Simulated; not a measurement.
**CH7AlOSi2: density, localisation and related maps**

Input

```
crystal:
  periodic: [false, false, false]
  atoms:
    - {symbol: C, position_ang: [-0.941394, 1.271493, 0.581992]}
    - {symbol: O, position_ang: [-0.760549, 0.075631, 1.348458]}
    - {symbol: Si, position_ang: [0.548922, -0.919879, 1.148863]}
    - {symbol: Si, position_ang: [0.733391, -1.152860, -1.180799]}
    - {symbol: Al, position_ang: [-0.472011, 0.966777, -1.332120]}
    - {symbol: H, position_ang: [-0.353257, 2.090972, 1.023095]}
    - {symbol: H, position_ang: [-1.988591, 1.573367, 0.701027]}
    - {symbol: H, position_ang: [0.252554, -2.134851, 1.947366]}
    - {symbol: H, position_ang: [1.788761, -0.276943, 1.683655]}
    - {symbol: H, position_ang: [2.128325, -1.181783, -1.697743]}
    - {symbol: H, position_ang: [-0.014079, -2.338725, -1.685600]}
    - {symbol: H, position_ang: [-0.845071, 1.971500, -2.504095]}
basis:
  gaussian: {orbitals: def2-TZVPP}
hamiltonian: {xc: pbe0, dispersion: d4}
output: {orbitals: {seedname: orbitals}}
```

Launched as:

```sh
dft run in.yaml --threads 4 --pin off --events-out ev --progress --plain --max-ram 10444MiB
```

Geometry: PBE0-D4/def2-TZVP.

Method: RKS PBE0-D4/def2-TZVPP.

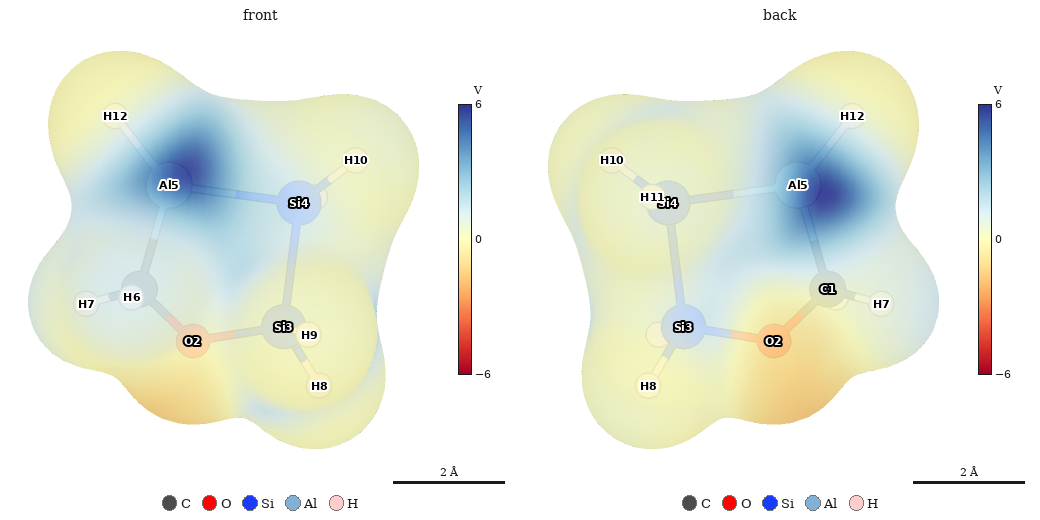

Figure 1. The electrostatic potential painted on the density surface at 0.004 e/bohr³, seen from the front and from behind; red is negative and blue positive.

Question: Which sites attract a positive test charge, and which a negative one?

Answer: A positive charge is drawn to the negative regions and a negative charge to the positive ones. The most negative region (about −1.5 V) lies over O2, the most positive (about +5.6 V) over Al5. O2 is a likely acceptor of a hydrogen bond.

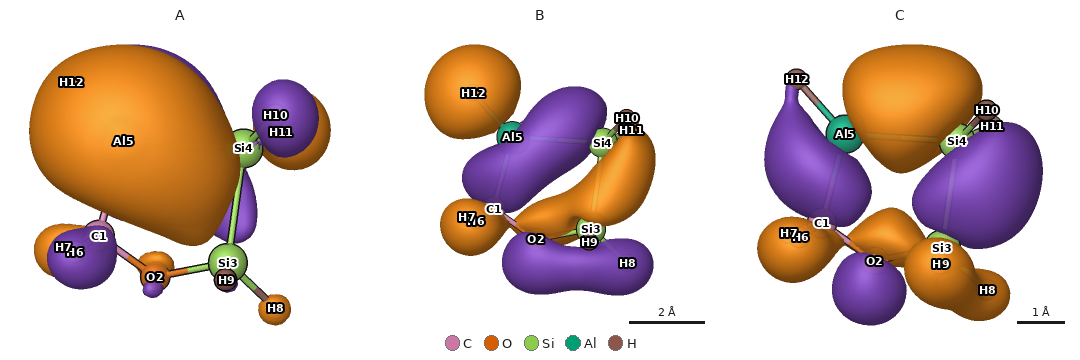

Figure 2. Three frontier orbitals at ±0.06 Å⁻³ᐟ² (orange and purple are the two phases), in no order.

Question: Which picture is the HOMO−1, the HOMO and the LUMO?

Answer: B is the HOMO−1 (−7.77 eV). It lies mainly on Al5 (about 20 %), H12 (about 20 %), O2 (about 20 %), C1 (about 15 %), Si4 (about 15 %) and Si3 (about 10 %). C is the HOMO (−6.61 eV). It lies mainly on Si4 (about 30 %), Al5 (about 20 %), O2 (about 15 %), C1 (about 15 %) and Si3 (about 10 %). A is the LUMO (−2.07 eV). It lies mainly on Al5 (about 65 %) and Si4 (about 15 %).

Question: What is the HOMO–LUMO gap?

Answer: 4.54 eV between the orbital energies.

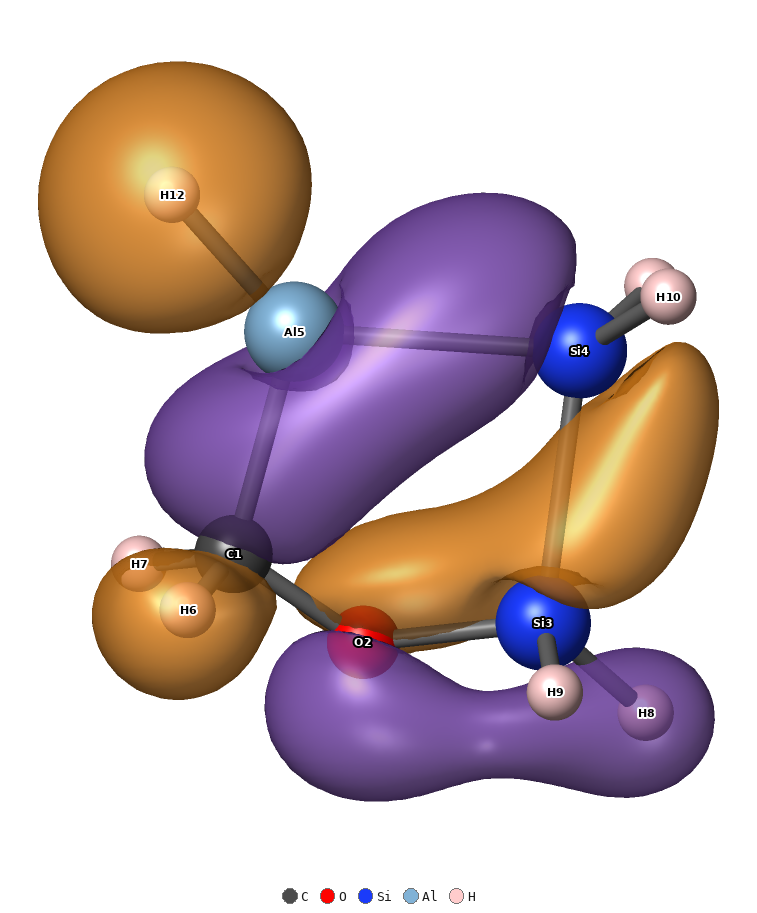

Figure 3. The HOMO−1 at ±0.08 Å⁻³ᐟ² (orange and purple are the two phases), seen across its widest extent.

Question: Describe this orbital and give its energy.

Answer: Its weight (Hirshfeld) is mainly on Al5 (about 20 %), H12 (about 20 %), O2 (about 20 %), C1 (about 15 %), Si4 (about 15 %) and Si3 (about 10 %). Its energy is −7.77 eV.

Timing: the PBE0-D4/def2-TZVPP single point behind this (12 atoms in its input) took 7.5 s of wall time on 4 threads of Intel Xeon Platinum 8175M. The host was shared, and the program was a development build.
